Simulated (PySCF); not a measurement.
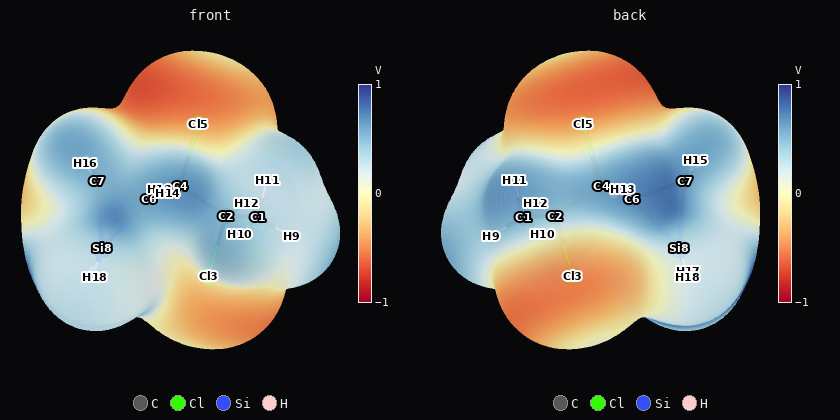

The picture shows: C5H10Cl2Si. The electrostatic potential painted on the density surface at 0.001 e/bohr³, seen from the front and from behind; the colour scale runs from red (negative) to blue (positive).

Geometry: GFN2-xTB.

Method: PySCF 2.14.0, PBE0/pcSseg-1, SCF density, gas phase, non-relativistic.

The calculation's input:

```
{"job": {"kind": "nmr", "xc": "PBE0", "basis": "pcSseg-1"}, "charge": 0, "multiplicity": 1}
C     -2.288111     0.031010     0.508827
C     -1.466948     0.180938    -0.757561
Cl    -1.120853     1.918895    -1.026157
C     -0.130604    -0.555760    -0.745329
Cl    -0.529480    -2.331333    -0.795781
C      0.752585    -0.260273     0.415616
C      2.233619    -0.650907     0.288692
Si     1.957138     1.207308     0.362984
H     -3.249258     0.524864     0.389482
H     -1.774616     0.473886     1.358162
H     -2.457820    -1.025697     0.703592
H     -2.047962    -0.141760    -1.626279
H      0.395560    -0.368843    -1.685170
H      0.304459    -0.536333     1.362960
H      2.511464    -1.113956    -0.648562
H      2.645377    -1.193565     1.127567
H      2.081756     1.958835    -0.868742
H      2.174935     1.889009     1.624042
```

Launched as:

```sh
OMP_NUM_THREADS=1 python probes_run.py task.json out
```

**Describe the electrostatic potential map.**

The most negative region (about −0.7 V) lies over Cl5, the most positive (about +0.9 V) over Si8.

**How polar is the molecule by this calculation?**

Its dipole moment is 1.13 D.

Time and hardware: the PBE0/pcSseg-1 NMR shielding run behind this (18 atoms in its input) took 81 s (wall time) on one thread of Arm Neoverse N1, with a peak memory of 0.92 GiB. The host was shared with other jobs, which can slow a run.
